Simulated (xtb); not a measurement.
# CH5BFNO (SMILES NB(O)CF) at 3 levels

Wanted: a comparison of 3 runs (GFN-FF, GFN0-xTB, GFN1-xTB) of CH5BFNO. 

The calculation is run with xtb 6.7.1.

2 further runs of the same task are left out: 2 set aside as unsound or not needed.

## Step 1: The structure to begin with

The species is CH5BFNO (10 atoms), meant as a singlet with charge 0. SMILES: `NB(O)CF`. The shape was relaxed beforehand at GFN2-xTB. This is one conformer, not always the lowest.

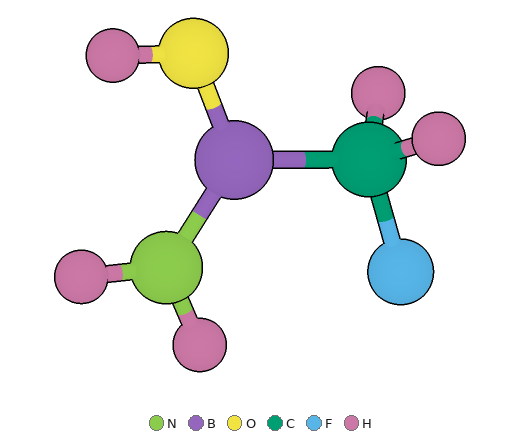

Viewed from a chosen angle; nitrogen green, boron purple, oxygen yellow, carbon teal, fluorine blue, hydrogen pink.

## Step 2: Energy and gradient at GFN-FF (run 1)

input.xyz reads:

```xyz
10
start
N     -0.852240    -0.599510    -0.899020
B      0.042740    -0.369700     0.146570
O      0.491200    -1.336350     0.982820
C      0.593210     1.115960     0.398940
F      0.042690     2.038240    -0.482360
H     -1.253660    -1.491280    -1.132760
H     -1.164470     0.145210    -1.496990
H      0.150130    -2.214410     0.816070
H      1.677130     1.181860     0.266430
H      0.356570     1.478780     1.403310
```

Launch:

```
$ xtb --gfnff --grad -- input.xyz > run.log
```

Standard output:

```text
* xtb version 6.7.1
[...]
         ::                     SUMMARY                     ::
         :::::::::::::::::::::::::::::::::::::::::::::::::::::
         :: total energy              -1.330154671023 Eh    ::
         :: gradient norm              0.064227466570 Eh/a0 ::
         ::.................................................::
         :: bond energy               -1.294465199580 Eh    ::
         :: angle energy               0.004535408058 Eh    ::
         :: torsion energy             0.000167757201 Eh    ::
         :: repulsion energy           0.071163708478 Eh    ::
         :: electrostat energy        -0.107773342986 Eh    ::
         :: dispersion energy         -0.003128415997 Eh    ::
         :: HB energy                 -0.000000424483 Eh    ::
         :: XB energy                  0.000000000000 Eh    ::
         :: bonded atm energy         -0.000654161714 Eh    ::
         :: external energy            0.000000000000 Eh    ::
         :: add. restraining           0.000000000000 Eh    ::
         :: total charge              -0.000000000000 e     ::
[...]
molecular dipole:
                 x           y           z       tot (Debye)
 q only:       -0.231      -0.795      -0.096       2.118
           -------------------------------------------------
          | TOTAL ENERGY               -1.330154671023 Eh   |
          | GRADIENT NORM               0.064227466570 Eh/α |
           -------------------------------------------------
########################################################################
[WARNING] Runtime exception occurred
-1- gfnff_setup: Could not read topology file.
########################################################################
[...]
```

Standard error:

```text
normal termination of xtb
```

It took 0.026 s on 1 thread of Intel Xeon 6975P-C (Granite Rapids), shared host.

## Step 3: Energy and gradient at GFN0-xTB (run 2)

struc.tmol reads:

```
$coord
     -1.610500192451     -1.132909708974     -1.698901580561  n
      0.080766894567     -0.698631748274      0.276977158086  b
      0.928233472416     -2.525335506644      1.857260629805  o
      1.121004434389      2.108858766037      0.753887340158  c
      0.080672408260      3.851715376257     -0.911528293474  f
     -2.369074053398     -2.818110775132     -2.140606164931  h
     -2.200529380343      0.274407130557     -2.828901111304  h
      0.283704583090     -4.184628427633      1.542148798523  h
      3.169316375394      2.233391717650      0.503479731384  h
      0.673819644258      2.794489198574      2.651871567949  h
$end
```

Launch:

```
$ xtb --gfn 0 --grad -- struc.tmol | tee struc.out
```

Standard output, shortened:

```text
* xtb version 6.7.1
[...]
          :  # basis functions                  30          :
[...]
          :  # electrons                        30          :
[...]
 Zeroth order Hamiltonian       ...        0 min,  0.000 sec ( 14.893%)
[...]
         ::                     SUMMARY                     ::
         :::::::::::::::::::::::::::::::::::::::::::::::::::::
         :: total energy             -16.357539475919 Eh    ::
         :: gradient norm              0.033971047593 Eh/a0 ::
         :: HOMO-LUMO gap              6.397701144083 eV    ::
         ::.................................................::
         :: H0 energy                -16.363213086701 Eh    ::
         :: repulsion energy           0.160640146679 Eh    ::
         :: electrostat energy        -0.109791149120 Eh    ::
         :: -> Gsolv                   0.000000000000 Eh    ::
         ::    -> Gsasa                0.000000000000 Eh    ::
         ::    -> Gshift               0.000000000000 Eh    ::
         :: dispersion energy         -0.001980388827 Eh    ::
         :: short-range corr.         -0.043194997950 Eh    ::
         :: add. restraining           0.000000000000 Eh    ::
         :: total charge              -0.000000000000 e     ::
         :::::::::::::::::::::::::::::::::::::::::::::::::::::
[...]
        15        2.0000           -0.4235278             -11.5248 (HOMO)
        16                         -0.1884166              -5.1271 (LUMO)
[...]
          | TOTAL ENERGY              -16.357539475919 Eh   |
          | GRADIENT NORM               0.033971047593 Eh/α |
          | HOMO-LUMO GAP               6.397701144083 eV   |
           -------------------------------------------------
[...]
```

Standard error:

```text
normal termination of xtb
```

Wall time 0.034 s (1 thread of Intel Xeon 6975P-C (Granite Rapids), shared host).

## Step 4: Energy and forces at GFN1-xTB (run 3)

xtb.inp reads:

```
$chrg 0
$spin 0
$end
```

coord reads:

```
$coord
     -1.610500192451     -1.132909708974     -1.698901580561  n
      0.080766894567     -0.698631748274      0.276977158086  b
      0.928233472416     -2.525335506644      1.857260629805  o
      1.121004434389      2.108858766037      0.753887340158  c
      0.080672408260      3.851715376257     -0.911528293474  f
     -2.369074053398     -2.818110775132     -2.140606164931  h
     -2.200529380343      0.274407130557     -2.828901111304  h
      0.283704583090     -4.184628427633      1.542148798523  h
      3.169316375394      2.233391717650      0.503479731384  h
      0.673819644258      2.794489198574      2.651871567949  h
$end
```

Launch:

```
$ xtb --grad --json --gfn1 -I xtb.inp -- coord | tee coord.out
```

Standard output:

```text
* xtb version 6.7.1
[...]
[WARNING] Please study the warnings concerning your input carefully
-1- prog_main_parseArguments: The use of '--gfn1' is discouraged, please use '--gfn 1' next time
########################################################################
[...]
          :  # basis functions                  30          :
[...]
          :  # electrons                        30          :
[...]
          :  Hamiltonian                  GFN1-xTB          :
[...]
          :  net charge                          0          :
          :  unpaired electrons                  0          :
[...]
   *** convergence criteria satisfied after 10 iterations ***
[...]
         ::                     SUMMARY                     ::
         :::::::::::::::::::::::::::::::::::::::::::::::::::::
         :: total energy             -19.359519764982 Eh    ::
         :: gradient norm              0.029610531780 Eh/a0 ::
         :: HOMO-LUMO gap              7.133389542031 eV    ::
         ::.................................................::
         :: SCC energy               -19.512327755355 Eh    ::
         :: -> electrostatic           0.077736434706 Eh    ::
         :: repulsion energy           0.155247229243 Eh    ::
         :: dispersion energy         -0.002439238870 Eh    ::
         :: halogen bond corr.         0.000000000000 Eh    ::
         :: add. restraining           0.000000000000 Eh    ::
         :: total charge               0.000000000000 e     ::
         :::::::::::::::::::::::::::::::::::::::::::::::::::::
[...]
        15        2.0000           -0.4314622             -11.7407 (HOMO)
        16                         -0.1693150              -4.6073 (LUMO)
[...]
     #   Z sym  total        # sym  WBO       # sym  WBO       # sym  WBO
 ---------------------------------------------------------------------------
     1   7 n    3.195 --     2 b    1.249     6 h    0.934     7 h    0.925
     2   5 b    3.366 --     1 n    1.249     3 o    1.110     4 c    0.955
     3   8 o    2.063 --     2 b    1.110     8 h    0.865
     4   6 c    3.830 --    10 h    0.969     9 h    0.969     2 b    0.955
                             5 f    0.893
     5   9 f    0.969 --     4 c    0.893
     6   1 h    0.959 --     1 n    0.934
     7   1 h    0.958 --     1 n    0.925
     8   1 h    0.886 --     3 o    0.865
     9   1 h    1.016 --     4 c    0.969
    10   1 h    1.016 --     4 c    0.969
 ---------------------------------------------------------------------------
[...]
          | TOTAL ENERGY              -19.359519764982 Eh   |
          | GRADIENT NORM               0.029610531780 Eh/α |
          | HOMO-LUMO GAP               7.133389542031 eV   |
           -------------------------------------------------
[...]
```

Standard error:

```text
normal termination of xtb
```

Run time: 0.034 s. Hardware: 1 thread of Intel Xeon 6975P-C (Granite Rapids), shared host.

## Step 5: The series

```tsv
run	level	energy (Eh)	dipole moment (D)	dispersion energy (kJ/mol)	largest force (eV/Å)	wall time
1	GFN-FF	-1.330155	2.12	-8.21	2.079	0.026 s
2	GFN0-xTB	-16.357539	3.21	-5.20	1.035	0.034 s
3	GFN1-xTB	-19.359520	3.69	-6.40	1.180	0.034 s
```

## Step 6: Summary of results

| quantity | value |
| --- | --- |
| run 3: total energy | -19.35952 Eh |
| run 3: dipole moment | 3.69 D |
| run 3: HOMO energy | -11.74 eV |
| run 3: LUMO energy | -4.61 eV |
| run 3: HOMO–LUMO gap | 7.13 eV |
| run 3: dispersion energy | -6.40 kJ/mol |
| run 3: largest force on an atom | 1.180 eV/Å |

**Reading.** The dipole moment (its size) runs from 2.12 D (GFN-FF) to 3.69 D (GFN1-xTB). Force-field and semi-empirical energies have zeros of their own, so their totals don't compare. All runs together took 0.094 s, the longest 0.034 s.
